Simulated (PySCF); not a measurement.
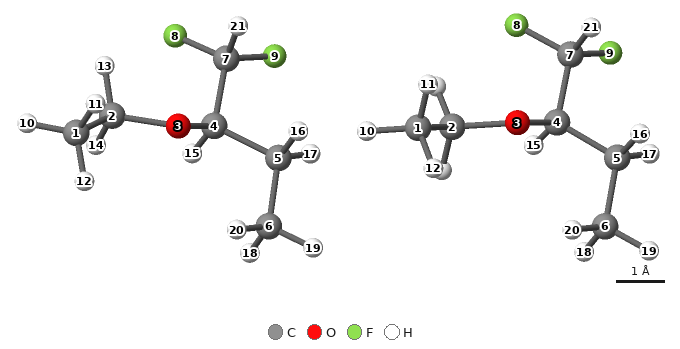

Two geometries of C6H12F2O, drawn at one scale. One is the start of a relaxation, the other its converged end. The picture is a ball-and-stick view, seen at a tilt.

The calculation used PBE0-D3(BJ)/def2-SVP geometry optimisation, gas phase (PySCF 2.14.0, density-fitted response routines). 

> Which of the two is the end point?

The right one is the relaxed one. The start comes from GFN2-xTB. Its atoms were then displaced at random by about 0.01 Å. H13 moves most after the best rigid fit: 0.62 Å. By element the largest moves are H 0.62 Å, F 0.45 Å, C 0.24 Å, O 0.08 Å. Near-neighbour distances that change, for instance: C4–C5 1.566 → 1.520 Å, O3–C4 1.361 → 1.400 Å, C1–C2 1.544 → 1.508 Å, C6–H20 1.064 → 1.099 Å. Bond angles that change, for instance: C2–C1–H11 107.0° → 110.5°, H10–C1–H12 111.6° → 108.5°, O3–C4–C7 112.1° → 109.1°. After 11 geometry steps the energy has fallen by 0.231 eV.

Run time: the PBE0-D3(BJ)/def2-SVP geometry optimisation behind this (21 atoms in its input) needed 5.6 min of wall time on one thread of Arm Neoverse N1, with a peak memory of 0.86 GiB. The host was shared, so the time is rough.
